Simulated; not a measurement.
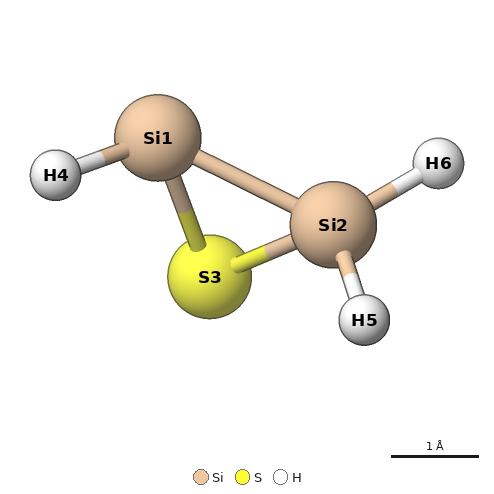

The view is orthographic, and the bar gives the scale. Charge 0, doublet. The computed structure is the end point of a PBE-D4/def2-SVP optimisation. No frequency run is at hand to confirm it as a minimum.

Give an XYZ file in the frame of the picture: x to the right, y up, z towards the viewer, origin at the mean of the atomic positions.

```xyz
6
H3SSi2
Si  -1.18   0.91  -0.09
Si   0.85  -0.10   0.11
S   -0.58  -0.70  -1.44
H   -2.37   0.48   0.76
H    1.21  -1.20   1.06
H    2.07   0.61  -0.40
```

Time and hardware: the run behind this (6 atoms in its input) took 14 s on 2 threads of Arm Neoverse V2. The host was shared, so the time is rough. The program was a development build.
